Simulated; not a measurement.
## C12H16OTi: single-point calculation

- system: C12H16OTi (TiCp2Me(OMe))
- method: UKS r2SCAN/cc-pVDZ

The geometry comes from this level: r2SCAN-D4/def2-SVP.

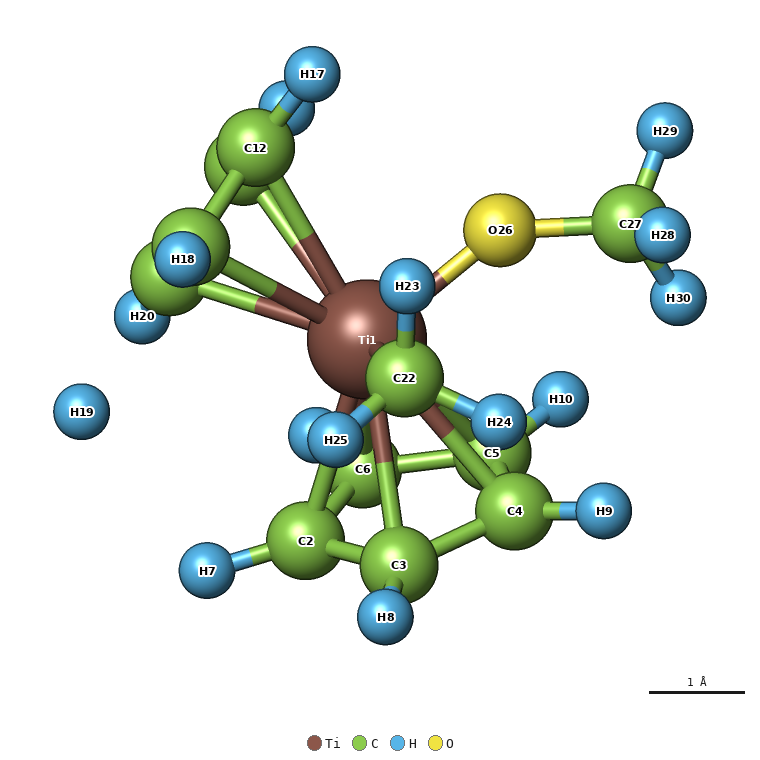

**Figure 1.** The structure as given in the input (ball-and-stick view, seen at a tilt; atoms are numbered from 1 in the order of the input). Sticks mark near contacts.

### Input file
```yaml
crystal:
  periodic: [false, false, false]
  atoms:
    - {symbol: Ti, position_ang: [-0.054889, -0.021325, -0.110020]}
    - {symbol: C, position_ang: [-1.845530, 0.236606, 1.473268]}
    - {symbol: C, position_ang: [-0.784813, 1.055106, 1.921947]}
    - {symbol: C, position_ang: [0.302507, 0.210062, 2.275969]}
    - {symbol: C, position_ang: [-0.088399, -1.127047, 2.043396]}
    - {symbol: C, position_ang: [-1.406665, -1.117682, 1.525890]}
    - {symbol: H, position_ang: [-2.823670, 0.579778, 1.138171]}
    - {symbol: H, position_ang: [-0.796013, 2.142063, 1.987950]}
    - {symbol: H, position_ang: [1.280855, 0.542820, 2.623014]}
    - {symbol: H, position_ang: [0.535613, -2.012192, 2.171927]}
    - {symbol: H, position_ang: [-1.988545, -1.997379, 1.253376]}
    - {symbol: C, position_ang: [0.057848, -0.264040, -2.505313]}
    - {symbol: C, position_ang: [-0.717184, 0.895350, -2.258189]}
    - {symbol: C, position_ang: [-1.871899, -0.912292, -1.450523]}
    - {symbol: C, position_ang: [-1.871899, -0.912292, -1.450523]}
    - {symbol: C, position_ang: [-0.649950, -1.381304, -1.998165]}
    - {symbol: H, position_ang: [1.061315, -0.285141, -2.928370]}
    - {symbol: H, position_ang: [-0.448926, 1.915192, -2.527483]}
    - {symbol: H, position_ang: [-2.715051, 1.160519, -1.285430]}
    - {symbol: H, position_ang: [-2.646112, -1.527430, -0.993210]}
    - {symbol: H, position_ang: [-0.296530, -2.412817, -1.991077]}
    - {symbol: C, position_ang: [0.868336, 1.937887, -0.207395]}
    - {symbol: H, position_ang: [1.503534, 1.956384, -1.107743]}
    - {symbol: H, position_ang: [1.517532, 2.064169, 0.674956]}
    - {symbol: H, position_ang: [0.174149, 2.793622, -0.249683]}
    - {symbol: O, position_ang: [1.582404, -0.812259, -0.226673]}
    - {symbol: C, position_ang: [2.775682, -0.991915, 0.446637]}
    - {symbol: H, position_ang: [3.389283, -0.069364, 0.408504]}
    - {symbol: H, position_ang: [3.367310, -1.806419, -0.014769]}
    - {symbol: H, position_ang: [2.630978, -1.247554, 1.517470]}
basis:
  gaussian: {orbitals: cc-pVDZ}
magnetization: {spin_polarized: true, initial_magnetization: 0}
hamiltonian: {xc: {name: r2SCAN}}
output: {forces: true}
```

Machine: 2 CPU threads, shared host.

Launched with:
```bash
dft run in.yaml --threads 2 --pin off --events-out ev --progress --plain --max-ram 32768MiB --backend cuda --devices 0, --max-vram 18GiB
```

### Log
```
Error: two nuclei lie on one point
```

### Outcome

```tsv
quantity	value
outcome	refused by the program
```

This input holds a deliberate fault: two atoms are placed far too close. The program refused the input: “two nuclei lie on one point”

Run time: the run behind this (30 atoms in its input) lasted 0.06 s of wall time on one NVIDIA H100 GPU, with 2 threads of AMD EPYC 7R13. The machine and GPU were shared with other jobs. The program was a development build.
